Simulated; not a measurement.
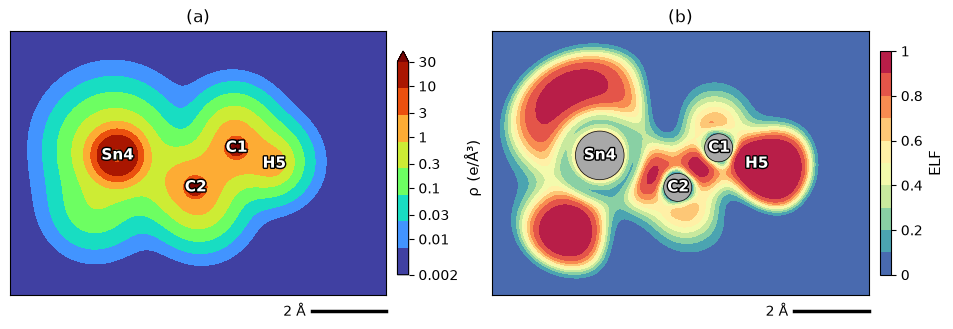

Figure. C2H8OSn (SMILES C[CH2][SnH-][OH2+]). (a) electron density; (b) electron localisation function on the plane of atoms C1, C2 and Sn4. Grey discs cover the atomic cores in the ELF map.

Geometry: B3LYP-D3(BJ)/def2-SVP; core potentials replace the inner electrons of Sn.

The calculation used an electronic-structure code, isolated molecule in a Gaussian basis; Kohn-Sham density functional theory, functional PBE0.

Input file:

```
basis:
  gaussian: {orbitals: def2-TZVPD}
crystal:
  periodic: [false, false, false]
  atoms:
    - {symbol: C, position_ang: [-1.042517, -1.144467, -0.228144]}
    - {symbol: C, position_ang: [-0.005162, -0.254545, 0.456722]}
    - {symbol: O, position_ang: [1.935499, -0.571697, -1.983672]}
    - {symbol: Sn, position_ang: [0.831298, 1.364092, -0.887509]}
    - {symbol: H, position_ang: [-1.459059, -1.920389, 0.439548]}
    - {symbol: H, position_ang: [-0.614796, -1.683941, -1.095518]}
    - {symbol: H, position_ang: [-1.892682, -0.559183, -0.618020]}
    - {symbol: H, position_ang: [-0.455541, 0.264515, 1.322516]}
    - {symbol: H, position_ang: [0.825533, -0.854718, 0.867379]}
    - {symbol: H, position_ang: [2.371903, 1.440712, 0.044605]}
    - {symbol: H, position_ang: [2.425177, -0.999782, -1.264668]}
    - {symbol: H, position_ang: [1.259802, -1.215887, -2.244986]}
hamiltonian: {xc: {name: PBE0}}
output: {forces: true, orbitals: {seedname: orbitals}}
```

Run with:

```sh
dft run input.yaml --threads 2 --pin off --max-ram 4350MiB --events-out events.jsonl --progress --plain --runs-dir runs
```

Read the bonding off the picture.

Answer. The plane passes through C, Sn and H nuclei.
C–C (1.53 Å): the density is about 1.6 e/Å³ at the midpoint; the ELF peaks at about 0.95 between the atoms (a covalent bond).
C–Sn (2.26 Å): the density is about 0.59 e/Å³ at the midpoint; the ELF peaks at about 0.90 in the valence shell of C, 0.8 Å from its nucleus, and drops to about 0.20 between the two atoms.
C–H (1.11 Å): ρ is about 1.9 e/Å³ halfway; the ELF climbs to about 1 towards the hydrogen, as it does in any bond to H (an ordinary covalent bond to hydrogen).

Timing: the run behind this (12 atoms in its input) took 11 s on 2 threads of Arm Neoverse V1. The host was shared with other jobs. The program was a development build.
